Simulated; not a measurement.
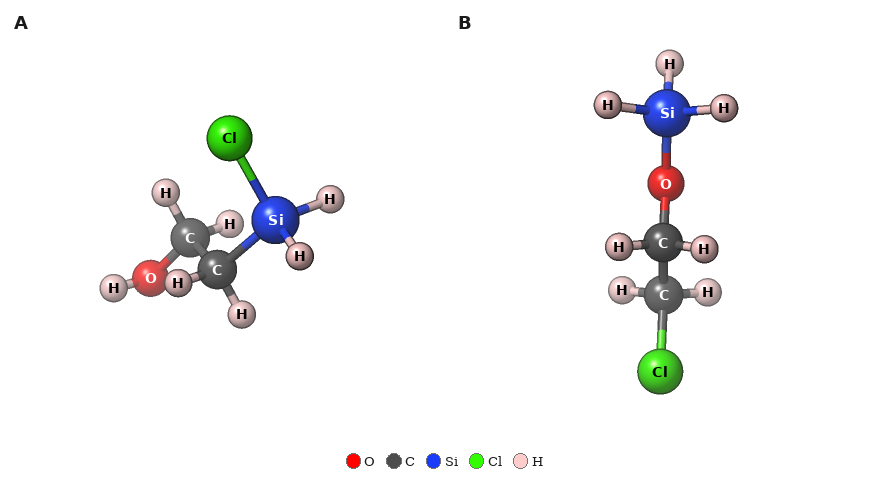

Atoms fade into the background with distance from the viewer. Computed geometry: PBE-D4/def2-SVP optimisation. No frequency run is at hand to confirm it as a minimum.

How are A and B related: the same structure turned, mirror images, conformers, diastereomers or constitutional isomers?

Answer. They are constitutional isomers of C2H7ClOSi: A is OCC[SiH2]Cl, B is [SiH3]OCCCl

Timing: of two timed runs behind this, the shorter needed 8.5 s of wall time and the longer 9 s, on 4 threads of Arm Neoverse V1 or Arm Neoverse V2. Shared hosts; development build.
